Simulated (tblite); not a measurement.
**C₇H₁₀N₂Si: geometry relaxation (part 2 of 3)**

Continued. System: C₇H₁₀N₂Si. Method: GFN2-xTB geometry optimisation, gas phase (tblite 0.8.0). 

Geometry of the input (Å):
```
C  3.5362  -0.1439  0.4545
C  2.3237  0.3977  0.1656
C  1.0553  -0.3533  0.2162
N  1.1824  -1.6480  0.5556
N  0.1097  -2.4881  0.6567
C  -1.1132  -1.9999  0.3762
C  -1.3368  -0.6747  0.0087
C  -2.7540  -0.2630  -0.2583
C  -0.2162  0.1937  -0.0775
Si -0.4341  2.0015  -0.5623
H  3.6433  -1.1858  0.7354
H  4.4247  0.4588  0.4100
H  2.3070  1.4429  -0.0854
H  -1.9065  -2.7246  0.4662
H  -3.0788  0.5271  0.4327
H  -2.8722  0.0767  -1.2839
H  -3.4523  -1.1030  -0.1269
H  -1.8545  2.3362  -0.8236
H  0.3511  2.2834  -1.7918
H  0.0799  2.8771  0.5289
```

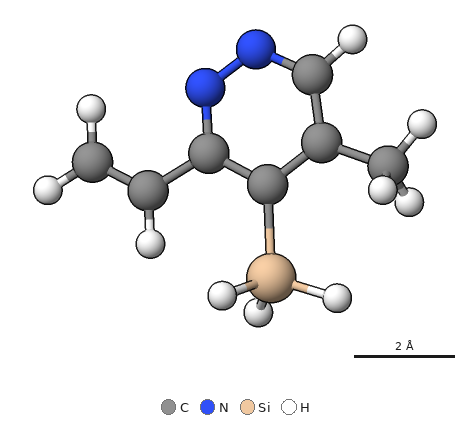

Figure 1. The geometry at step 19 of the log (ball-and-stick view, seen at a tilt).

Trajectory as extended XYZ, continued
```
20
Properties=species:S:1:pos:R:3:forces:R:3 step=12 energy=-750.92850
C     3.4667   -0.1458    0.4483    0.0060   0.0320  -0.0080
C     2.2780    0.3787    0.1749   -0.0480   0.0270  -0.0150
C     1.0373   -0.3861    0.2222   -0.0310  -0.0020  -0.0040
N     1.1743   -1.6650    0.5647   -0.0910   0.0180  -0.0190
N     0.1506   -2.4499    0.6423    0.0030  -0.0300   0.0120
C    -1.0557   -1.9891    0.3818    0.0720  -0.0130   0.0070
C    -1.3126   -0.6655    0.0131    0.0170   0.0470   0.0110
C    -2.7258   -0.2569   -0.2564   -0.0270  -0.0130  -0.0010
C    -0.2185    0.1957   -0.0754   -0.0450   0.0260  -0.0250
Si   -0.4031    2.0265   -0.5665    0.0070  -0.1500   0.0310
H     3.5699   -1.1833    0.7225   -0.0580   0.0710  -0.0220
H     4.3620    0.4497    0.4041    0.0410  -0.0070   0.0040
H     2.1772    1.4207   -0.1022    0.0230  -0.0150   0.0110
H    -1.8557   -2.7115    0.4714    0.0000  -0.0100   0.0010
H    -3.0405    0.5380    0.4181    0.0480  -0.0010   0.0020
H    -2.8419    0.1013   -1.2776    0.0440   0.0130  -0.0070
H    -3.3870   -1.1086   -0.1158   -0.0440  -0.0130   0.0040
H    -1.8079    2.3485   -0.8167    0.0360   0.0260  -0.0040
H     0.3546    2.2584   -1.7982    0.0180  -0.0060   0.0200
H     0.0731    2.8547    0.5424    0.0280  -0.0010   0.0020
20
Properties=species:S:1:pos:R:3:forces:R:3 step=13 energy=-750.93011
C     3.4635   -0.1412    0.4464    0.0230   0.0050   0.0060
C     2.2744    0.3812    0.1743   -0.0320   0.0290  -0.0270
C     1.0365   -0.3875    0.2209   -0.0310   0.0110   0.0220
N     1.1738   -1.6659    0.5653   -0.0870   0.0180  -0.0310
N     0.1505   -2.4520    0.6428    0.0150  -0.0230   0.0170
C    -1.0558   -1.9918    0.3823    0.0550  -0.0030   0.0040
C    -1.3112   -0.6671    0.0143    0.0010   0.0220   0.0060
C    -2.7225   -0.2571   -0.2560   -0.0500  -0.0140  -0.0020
C    -0.2189    0.1952   -0.0748   -0.0350  -0.0010  -0.0270
Si   -0.4005    2.0254   -0.5659    0.0030  -0.1440   0.0320
H     3.5584   -1.1786    0.7204   -0.0210   0.0320  -0.0110
H     4.3621    0.4497    0.4038    0.0220  -0.0020   0.0020
H     2.1735    1.4220   -0.1027    0.0040   0.0190   0.0000
H    -1.8574   -2.7141    0.4720    0.0310   0.0160  -0.0040
H    -3.0359    0.5372    0.4186    0.0380   0.0240   0.0120
H    -2.8377    0.1007   -1.2769    0.0440   0.0260  -0.0230
H    -3.3861   -1.1062   -0.1164   -0.0550  -0.0390   0.0100
H    -1.8034    2.3513   -0.8168    0.0170   0.0260  -0.0070
H     0.3566    2.2564   -1.7977    0.0240  -0.0060   0.0140
H     0.0750    2.8530    0.5433    0.0330   0.0020   0.0070
20
Properties=species:S:1:pos:R:3:forces:R:3 step=14 energy=-750.93131
C     3.4609   -0.1372    0.4449    0.0190  -0.0080   0.0110
C     2.2712    0.3834    0.1734   -0.0060   0.0250  -0.0270
C     1.0352   -0.3882    0.2203   -0.0220   0.0200   0.0310
N     1.1723   -1.6662    0.5652   -0.0360   0.0130  -0.0270
N     0.1506   -2.4542    0.6434    0.0080  -0.0040   0.0110
C    -1.0552   -1.9939    0.3827    0.0250   0.0060   0.0040
C    -1.3102   -0.6681    0.0154   -0.0290  -0.0230   0.0000
C    -2.7208   -0.2575   -0.2558   -0.0520  -0.0120  -0.0030
C    -0.2197    0.1946   -0.0749   -0.0170  -0.0300  -0.0170
Si   -0.3983    2.0224   -0.5650    0.0010  -0.0780   0.0210
H     3.5489   -1.1743    0.7185    0.0090  -0.0050   0.0000
H     4.3624    0.4496    0.4037    0.0030   0.0030   0.0000
H     2.1704    1.4234   -0.1031   -0.0130   0.0450  -0.0090
H    -1.8578   -2.7157    0.4723    0.0410   0.0260  -0.0060
H    -3.0316    0.5371    0.4191    0.0260   0.0330   0.0140
H    -2.8334    0.1008   -1.2767    0.0370   0.0280  -0.0220
H    -3.3862   -1.1051   -0.1167   -0.0540  -0.0420   0.0090
H    -1.7994    2.3539   -0.8170    0.0070   0.0210  -0.0070
H     0.3586    2.2546   -1.7969    0.0240  -0.0100   0.0170
H     0.0770    2.8515    0.5440    0.0310  -0.0080   0.0010
20
Properties=species:S:1:pos:R:3:forces:R:3 step=15 energy=-750.93205
C     3.4596   -0.1349    0.4442    0.0020  -0.0070   0.0080
C     2.2694    0.3850    0.1724    0.0110   0.0170  -0.0180
C     1.0340   -0.3882    0.2204   -0.0070   0.0180   0.0230
N     1.1709   -1.6661    0.5647    0.0170   0.0070  -0.0120
N     0.1508   -2.4556    0.6439    0.0120   0.0140   0.0010
C    -1.0544   -1.9949    0.3830   -0.0130   0.0070   0.0040
C    -1.3103   -0.6692    0.0161   -0.0420  -0.0410  -0.0050
C    -2.7208   -0.2581   -0.2557   -0.0400  -0.0110  -0.0020
C    -0.2206    0.1937   -0.0752   -0.0150  -0.0450  -0.0040
Si   -0.3971    2.0191   -0.5640   -0.0010  -0.0070   0.0070
H     3.5436   -1.1720    0.7175    0.0240  -0.0230   0.0060
H     4.3628    0.4496    0.4036   -0.0100   0.0040  -0.0020
H     2.1684    1.4249   -0.1035   -0.0190   0.0480  -0.0130
H    -1.8573   -2.7161    0.4724    0.0330   0.0190  -0.0040
H    -3.0285    0.5376    0.4197    0.0150   0.0250   0.0070
H    -2.8303    0.1013   -1.2770    0.0260   0.0200  -0.0100
H    -3.3875   -1.1052   -0.1167   -0.0450  -0.0240   0.0040
H    -1.7968    2.3559   -0.8172    0.0070   0.0150  -0.0050
H     0.3602    2.2534   -1.7960    0.0200  -0.0150   0.0240
H     0.0788    2.8504    0.5444    0.0260  -0.0210  -0.0090
20
Properties=species:S:1:pos:R:3:forces:R:3 step=16 energy=-750.93257
C     3.4588   -0.1336    0.4439   -0.0140  -0.0030   0.0020
C     2.2685    0.3864    0.1714    0.0130   0.0100  -0.0050
C     1.0331   -0.3878    0.2209    0.0030   0.0150   0.0060
N     1.1702   -1.6658    0.5641    0.0520   0.0050   0.0020
N     0.1511   -2.4562    0.6443    0.0070   0.0250  -0.0080
C    -1.0540   -1.9955    0.3833   -0.0210   0.0030   0.0060
C    -1.3112   -0.6704    0.0163   -0.0430  -0.0400  -0.0080
C    -2.7217   -0.2587   -0.2557   -0.0220  -0.0080  -0.0010
C    -0.2217    0.1923   -0.0755   -0.0100  -0.0350   0.0060
Si   -0.3964    2.0166   -0.5632   -0.0030   0.0360  -0.0040
H     3.5409   -1.1709    0.7170    0.0290  -0.0230   0.0070
H     4.3630    0.4496    0.4035   -0.0170   0.0030  -0.0030
H     2.1671    1.4268   -0.1040   -0.0180   0.0330  -0.0110
H    -1.8564   -2.7160    0.4724    0.0140  -0.0020   0.0000
H    -3.0264    0.5384    0.4201    0.0060   0.0100  -0.0040
H    -2.8278    0.1021   -1.2774    0.0120   0.0100   0.0060
H    -3.3893   -1.1058   -0.1166   -0.0350  -0.0010  -0.0020
H    -1.7952    2.3574   -0.8175    0.0080   0.0110  -0.0030
H     0.3616    2.2523   -1.7949    0.0170  -0.0190   0.0280
H     0.0805    2.8494    0.5444    0.0220  -0.0290  -0.0130
20
Properties=species:S:1:pos:R:3:forces:R:3 step=17 energy=-750.93301
C     3.4581   -0.1326    0.4437   -0.0240   0.0010  -0.0030
C     2.2680    0.3880    0.1704    0.0060   0.0050   0.0070
C     1.0326   -0.3872    0.2215    0.0090   0.0060  -0.0100
N     1.1704   -1.6656    0.5636    0.0560   0.0070   0.0110
N     0.1515   -2.4561    0.6445    0.0150   0.0260  -0.0120
C    -1.0539   -1.9960    0.3838   -0.0210  -0.0030   0.0060
C    -1.3127   -0.6720    0.0163   -0.0230  -0.0190  -0.0080
C    -2.7230   -0.2593   -0.2557   -0.0050  -0.0050   0.0000
C    -0.2229    0.1905   -0.0758   -0.0120  -0.0120   0.0100
Si   -0.3959    2.0149   -0.5626   -0.0040   0.0460  -0.0080
H     3.5394   -1.1704    0.7167    0.0270  -0.0120   0.0050
H     4.3629    0.4498    0.4034   -0.0210   0.0020  -0.0030
H     2.1658    1.4291   -0.1045   -0.0120   0.0090  -0.0070
H    -1.8556   -2.7162    0.4724   -0.0030  -0.0250   0.0060
H    -3.0245    0.5392    0.4204   -0.0030  -0.0050  -0.0130
H    -2.8255    0.1028   -1.2776   -0.0030   0.0000   0.0160
H    -3.3917   -1.1062   -0.1166   -0.0260   0.0220  -0.0080
H    -1.7938    2.3589   -0.8178    0.0060   0.0090  -0.0020
H     0.3632    2.2511   -1.7935    0.0160  -0.0210   0.0250
H     0.0824    2.8480    0.5442    0.0200  -0.0310  -0.0110
20
Properties=species:S:1:pos:R:3:forces:R:3 step=18 energy=-750.93336
C     3.4572   -0.1319    0.4436   -0.0210   0.0010  -0.0050
C     2.2676    0.3895    0.1697   -0.0060   0.0010   0.0130
C     1.0324   -0.3867    0.2219    0.0060   0.0040  -0.0210
N     1.1713   -1.6653    0.5634    0.0350   0.0110   0.0120
N     0.1522   -2.4556    0.6444    0.0120   0.0170  -0.0100
C    -1.0540   -1.9966    0.3842    0.0000  -0.0100   0.0050
C    -1.3142   -0.6737    0.0162   -0.0010   0.0020  -0.0040
C    -2.7242   -0.2599   -0.2557    0.0080   0.0000   0.0010
C    -0.2241    0.1889   -0.0758   -0.0060   0.0130   0.0080
Si   -0.3956    2.0143   -0.5622   -0.0050   0.0270  -0.0070
H     3.5385   -1.1701    0.7165    0.0220   0.0020   0.0020
H     4.3624    0.4500    0.4032   -0.0210   0.0020  -0.0030
H     2.1645    1.4311   -0.1051   -0.0050  -0.0110  -0.0020
H    -1.8551   -2.7169    0.4725   -0.0100  -0.0390   0.0110
H    -3.0229    0.5398    0.4205   -0.0110  -0.0120  -0.0150
H    -2.8237    0.1035   -1.2775   -0.0150  -0.0050   0.0160
H    -3.3942   -1.1062   -0.1168   -0.0200   0.0340  -0.0120
H    -1.7925    2.3603   -0.8182    0.0000   0.0090  -0.0030
H     0.3649    2.2497   -1.7919    0.0180  -0.0200   0.0160
H     0.0844    2.8463    0.5439    0.0200  -0.0250  -0.0020
20
Properties=species:S:1:pos:R:3:forces:R:3 step=19 energy=-750.93364
C     3.4562   -0.1313    0.4433   -0.0120  -0.0010  -0.0040
C     2.2669    0.3909    0.1693   -0.0140  -0.0010   0.0130
C     1.0322   -0.3862    0.2217    0.0010   0.0020  -0.0200
N     1.1727   -1.6648    0.5635   -0.0020   0.0150   0.0050
N     0.1531   -2.4548    0.6442    0.0160   0.0030  -0.0030
C    -1.0541   -1.9973    0.3847    0.0110  -0.0130   0.0010
C    -1.3154   -0.6751    0.0161    0.0210   0.0150   0.0020
C    -2.7250   -0.2603   -0.2557    0.0120   0.0030   0.0010
C    -0.2252    0.1878   -0.0756   -0.0050   0.0270   0.0040
Si   -0.3954    2.0142   -0.5620   -0.0060   0.0000  -0.0030
H     3.5379   -1.1697    0.7163    0.0160   0.0120  -0.0010
H     4.3615    0.4502    0.4030   -0.0180   0.0040  -0.0030
H     2.1633    1.4327   -0.1057    0.0010  -0.0210   0.0010
H    -1.8548   -2.7183    0.4728   -0.0020  -0.0390   0.0130
H    -3.0218    0.5400    0.4203   -0.0160  -0.0120  -0.0110
H    -2.8224    0.1039   -1.2771   -0.0220  -0.0060   0.0090
H    -3.3965   -1.1054   -0.1171   -0.0160   0.0350  -0.0120
H    -1.7913    2.3617   -0.8185   -0.0070   0.0110  -0.0030
H     0.3667    2.2481   -1.7903    0.0210  -0.0170   0.0050
H     0.0865    2.8444    0.5437    0.0210  -0.0170   0.0090
20
Properties=species:S:1:pos:R:3:forces:R:3 step=20 energy=-750.93391
C     3.4549   -0.1307    0.4430    0.0020  -0.0020  -0.0020
C     2.2659    0.3921    0.1691   -0.0170  -0.0040   0.0080
C     1.0320   -0.3857    0.2212   -0.0090   0.0050  -0.0120
N     1.1739   -1.6641    0.5636   -0.0320   0.0140  -0.0040
N     0.1542   -2.4541    0.6440    0.0060  -0.0110   0.0050
C    -1.0541   -1.9982    0.3852    0.0240  -0.0140  -0.0030
C    -1.3162   -0.6762    0.0161    0.0260   0.0150   0.0090
C    -2.7253   -0.2607   -0.2557    0.0130   0.0060   0.0010
C    -0.2262    0.1872   -0.0754    0.0020   0.0280  -0.0010
Si   -0.3953    2.0142   -0.5619   -0.0050  -0.0200   0.0010
H     3.5375   -1.1691    0.7161    0.0100   0.0150  -0.0030
H     4.3603    0.4504    0.4027   -0.0130   0.0100  -0.0040
H     2.1619    1.4337   -0.1062    0.0050  -0.0220   0.0030
H    -1.8545   -2.7202    0.4734    0.0130  -0.0280   0.0120
H    -3.0210    0.5401    0.4199   -0.0200  -0.0050  -0.0030
H    -2.8215    0.1042   -1.2766   -0.0250  -0.0040  -0.0030
H    -3.3990   -1.1041   -0.1177   -0.0110   0.0270  -0.0110
H    -1.7903    2.3633   -0.8189   -0.0120   0.0120  -0.0040
H     0.3688    2.2462   -1.7887    0.0230  -0.0140  -0.0050
H     0.0888    2.8422    0.5437    0.0200  -0.0080   0.0170
20
Properties=species:S:1:pos:R:3:forces:R:3 step=21 energy=-750.93419
C     3.4534   -0.1300    0.4426    0.0120  -0.0010   0.0010
C     2.2647    0.3932    0.1692   -0.0120  -0.0070   0.0010
C     1.0315   -0.3851    0.2204   -0.0150   0.0030   0.0010
N     1.1747   -1.6630    0.5636   -0.0500   0.0080  -0.0120
N     0.1555   -2.4537    0.6438    0.0020  -0.0220   0.0120
C    -1.0536   -1.9994    0.3856    0.0180  -0.0090  -0.0080
C    -1.3165   -0.6773    0.0162    0.0230   0.0070   0.0130
C    -2.7254   -0.2610   -0.2556    0.0080   0.0090   0.0000
C    -0.2272    0.1871   -0.0751    0.0000   0.0160  -0.0060
Si   -0.3952    2.0140   -0.5618   -0.0030  -0.0240   0.0030
H     3.5373   -1.1682    0.7158    0.0030   0.0130  -0.0040
H     4.3587    0.4509    0.4023   -0.0060   0.0170  -0.0040
H     2.1605    1.4344   -0.1068    0.0080  -0.0150   0.0040
H    -1.8537   -2.7228    0.4742    0.0300  -0.0100   0.0090
H    -3.0206    0.5401    0.4194   -0.0190   0.0030   0.0060
H    -2.8211    0.1045   -1.2762   -0.0230  -0.0020  -0.0140
H    -3.4018   -1.1021   -0.1186   -0.0040   0.0140  -0.0070
H    -1.7894    2.3653   -0.8193   -0.0130   0.0130  -0.0040
H     0.3715    2.2440   -1.7870    0.0210  -0.0110  -0.0120
H     0.0918    2.8397    0.5440    0.0170  -0.0030   0.0210
20
Properties=species:S:1:pos:R:3:forces:R:3 step=22 energy=-750.93444
C     3.4521   -0.1293    0.4422    0.0170   0.0030   0.0020
C     2.2634    0.3940    0.1693   -0.0030  -0.0100  -0.0060
C     1.0307   -0.3844    0.2197   -0.0190   0.0030   0.0120
N     1.1748   -1.6618    0.5635   -0.0400  -0.0030  -0.0120
N     0.1567   -2.4536    0.6439   -0.0110  -0.0230   0.0120
C    -1.0530   -2.0006    0.3858    0.0120  -0.0030  -0.0080
C    -1.3166   -0.6782    0.0166    0.0040  -0.0040   0.0110
C    -2.7254   -0.2611   -0.2556    0.0010   0.0100  -0.0020
C    -0.2282    0.1873   -0.0750    0.0000   0.0010  -0.0070
Si   -0.3952    2.0135   -0.5616    0.0010  -0.0110   0.0020
H     3.5374   -1.1672    0.7156   -0.0030   0.0070  -0.0030
H     4.3570    0.4517    0.4019    0.0010   0.0230  -0.0040
H     2.1594    1.4347   -0.1072    0.0090  -0.0050   0.0040
H    -1.8523   -2.7254    0.4752    0.0370   0.0040   0.0050
H    -3.0206    0.5401    0.4190   -0.0150   0.0090   0.0120
H    -2.8212    0.1048   -1.2760   -0.0160   0.0000  -0.0180
H    -3.4046   -1.1000   -0.1195    0.0050   0.0010  -0.0020
H    -1.7889    2.3673   -0.8199   -0.0080   0.0120  -0.0030
H     0.3745    2.2416   -1.7856    0.0150  -0.0090  -0.0120
H     0.0948    2.8372    0.5447    0.0110  -0.0020   0.0180
20
Properties=species:S:1:pos:R:3:forces:R:3 step=23 energy=-750.93462
C     3.4515   -0.1288    0.4420    0.0120   0.0070   0.0010
C     2.2626    0.3943    0.1693    0.0040  -0.0110  -0.0080
C     1.0299   -0.3838    0.2194   -0.0120  -0.0040   0.0170
N     1.1743   -1.6610    0.5631   -0.0170  -0.0110  -0.0060
N     0.1573   -2.4540    0.6441   -0.0100  -0.0150   0.0070
C    -1.0524   -2.0015    0.3857   -0.0050   0.0040  -0.0060
C    -1.3166   -0.6788    0.0170   -0.0110  -0.0080   0.0050
C    -2.7254   -0.2610   -0.2556   -0.0070   0.0090  -0.0030
C    -0.2290    0.1874   -0.0750   -0.0060  -0.0100  -0.0040
Si   -0.3953    2.0130   -0.5615    0.0040   0.0070  -0.0010
H     3.5376   -1.1665    0.7154   -0.0040   0.0010  -0.0010
H     4.3559    0.4528    0.4015    0.0050   0.0250  -0.0050
H     2.1589    1.4348   -0.1074    0.0090   0.0010   0.0030
H    -1.8507   -2.7271    0.4760    0.0300   0.0080   0.0020
H    -3.0210    0.5403    0.4189   -0.0090   0.0090   0.0110
H    -2.8217    0.1049   -1.2761   -0.0080   0.0000  -0.0140
H    -3.4065   -1.0984   -0.1202    0.0120  -0.0070   0.0010
H    -1.7887    2.3689   -0.8203    0.0010   0.0100  -0.0020
H     0.3768    2.2397   -1.7848    0.0080  -0.0090  -0.0070
H     0.0972    2.8354    0.5454    0.0040  -0.0050   0.0110
20
Properties=species:S:1:pos:R:3:forces:R:3 step=24 energy=-750.93473
C     3.4514   -0.1285    0.4419    0.0070   0.0080   0.0000
C     2.2622    0.3942    0.1692    0.0050  -0.0100  -0.0060
C     1.0292   -0.3835    0.2195   -0.0050  -0.0070   0.0120
N     1.1736   -1.6608    0.5629    0.0070  -0.0140   0.0020
N     0.1575   -2.4545    0.6444   -0.0120  -0.0030  -0.0010
C    -1.0521   -2.0019    0.3856   -0.0090   0.0070  -0.0010
C    -1.3167   -0.6792    0.0173   -0.0200  -0.0040  -0.0030
C    -2.7256   -0.2607   -0.2557   -0.0100   0.0070  -0.0030
C    -0.2296    0.1874   -0.0751   -0.0050  -0.0110  -0.0010
Si   -0.3953    2.0129   -0.5615    0.0060   0.0150  -0.0020
H     3.5379   -1.1660    0.7152   -0.0020   0.0000  -0.0010
H     4.3555    0.4539    0.4012    0.0040   0.0220  -0.0040
H     2.1589    1.4347   -0.1074    0.0060   0.0000   0.0030
H    -1.8492   -2.7280    0.4765    0.0120   0.0020   0.0000
H    -3.0215    0.5405    0.4191   -0.0050   0.0060   0.0060
H    -2.8223    0.1050   -1.2765   -0.0030   0.0000  -0.0060
H    -3.4072   -1.0977   -0.1205    0.0140  -0.0100   0.0030
H    -1.7886    2.3700   -0.8206    0.0080   0.0090  -0.0010
H     0.3782    2.2386   -1.7846    0.0020  -0.0090  -0.0010
H     0.0985    2.8344    0.5461    0.0000  -0.0080   0.0050
20
Properties=species:S:1:pos:R:3:forces:R:3 step=25 energy=-750.93480
C     3.4516   -0.1281    0.4419    0.0000   0.0080  -0.0020
C     2.2621    0.3940    0.1690    0.0040  -0.0060  -0.0020
C     1.0287   -0.3835    0.2198    0.0030  -0.0100   0.0050
N     1.1732   -1.6609    0.5627    0.0160  -0.0120   0.0070
N     0.1573   -2.4549    0.6445   -0.0060   0.0050  -0.0060
C    -1.0520   -2.0020    0.3855   -0.0130   0.0080   0.0020
C    -1.3172   -0.6794    0.0175   -0.0150   0.0030  -0.0070
C    -2.7259   -0.2604   -0.2558   -0.0110   0.0030  -0.0020
C    -0.2300    0.1873   -0.0752   -0.0050  -0.0070   0.0030
Si   -0.3952    2.0130   -0.5615    0.0060   0.0130  -0.0020
H     3.5380   -1.1657    0.7152    0.0010   0.0020   0.0000
H     4.3553    0.4550    0.4009    0.0010   0.0170  -0.0040
H     2.1591    1.4347   -0.1074    0.0040  -0.0020   0.0020
H    -1.8481   -2.7286    0.4768   -0.0040  -0.0050   0.0000
H    -3.0220    0.5408    0.4193   -0.0020   0.0020   0.0000
H    -2.8228    0.1050   -1.2768   -0.0010   0.0000   0.0000
H    -3.4074   -1.0975   -0.1207    0.0120  -0.0100   0.0030
H    -1.7885    2.3708   -0.8208    0.0110   0.0080   0.0000
H     0.3792    2.2377   -1.7845   -0.0010  -0.0080   0.0010
H     0.0994    2.8336    0.5466   -0.0020  -0.0080   0.0020
```

The GFN2-xTB geometry optimisation behind this (20 atoms in its input) took 0.26 s on one thread of Arm Neoverse V2, with a peak memory of 0.18 GiB. The host was shared with other jobs, which can slow a run.
